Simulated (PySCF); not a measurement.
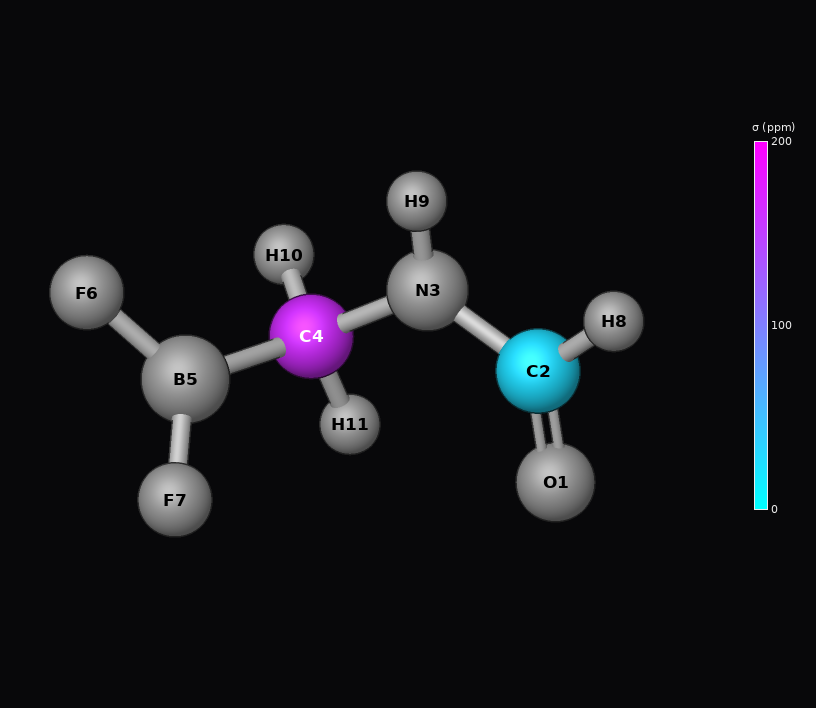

Atoms are coloured by their isotropic NMR shieldings (C only, the others grey). Geometry: an image of a reaction path computed with GFN2-xTB, not a minimum. Properties computed with GIAO PBE0/pcSseg-1 NMR shielding, non-relativistic, gas phase (PySCF 2.14.0).

Give the isotropic NMR shieldings of the C atoms atom by atom.

```
atom  σ (ppm)
  C2     26.9
  C4    163.4
```

Run time: the PBE0/pcSseg-1 NMR shielding run behind this (11 atoms in its input) took 12 s on one thread of Arm Neoverse V1, with a peak memory of 0.68 GiB. The host was shared with other jobs.
